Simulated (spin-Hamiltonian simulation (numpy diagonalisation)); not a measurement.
# An O⁻ hole at 9.3 and 34 GHz

Powder spectra of a hole on one oxygen ion (O⁻), simulated with one spin Hamiltonian at two microwave frequencies and drawn against g in place of the field. Parameters: spin S = 1/2; g⊥ = 2.0277 and g∥ = 2.0036; A⊥(¹⁷O) = 39.2 MHz and A∥(¹⁷O) = −292 MHz for the 0.04 % of O atoms that are ¹⁷O; six neighbouring P atoms with an isotropic coupling of 65.0 MHz and a dipolar one of 4.70 MHz to ³¹P. The lines are 0.44 and 0.49 mT wide in this order (peak to peak).

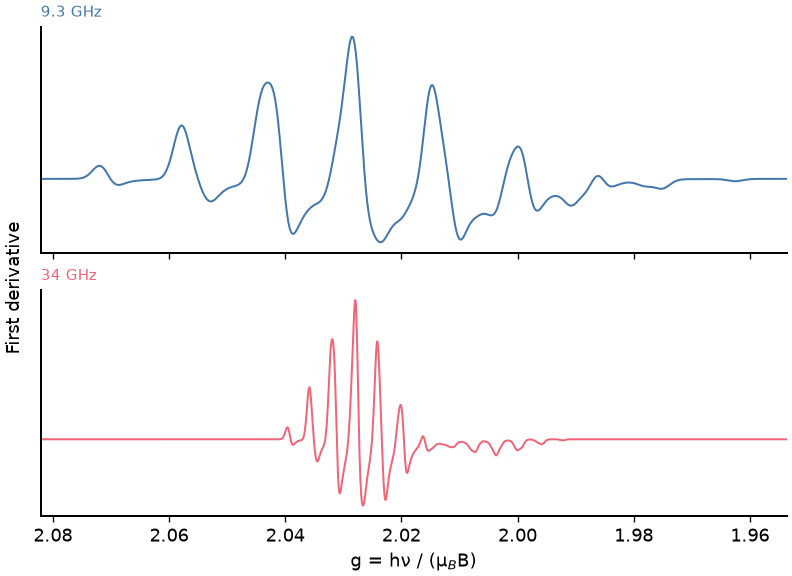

On this scale the two ends of the g tensor, 2.0277 and 2.0036, stay in place. In field they move apart in proportion to the frequency: 3.94 mT at 9.3 GHz and 14.4 mT at 34 GHz. Only 0.04 % of O atoms are ¹⁷O, so the hyperfine coupling hardly shows. Six equivalent ³¹P neighbours divide every line further into 7, 2.3 mT apart on average; the dipolar part of the coupling changes this with the direction of the field and adds shoulders.
